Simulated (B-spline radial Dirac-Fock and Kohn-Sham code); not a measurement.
The plutonium atom ([Rn] 5f4 6d2 7s2), which is not the ground configuration. Method: Thomson × f² and Klein–Nishina × S on Dirac–Fock densities, without anomalous dispersion (computed with a B-spline radial code).

Predict the main features of the following plot. Coherent and incoherent photon scattering cross sections against photon energy, computed at the marked points and joined by straight lines.

Coherent scattering falls from 5080 b at 2.00 keV to 31.7 b at 200 keV. Incoherent scattering is largest at 100 keV among the points computed (38.4 b), and it overtakes the coherent part between 100 keV and 200 keV.

Here it is:

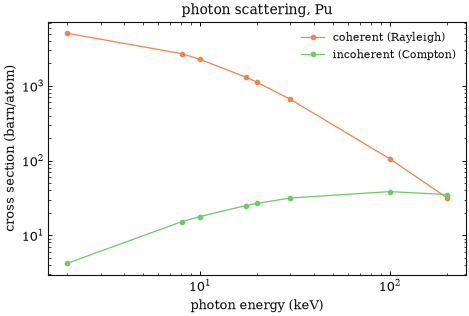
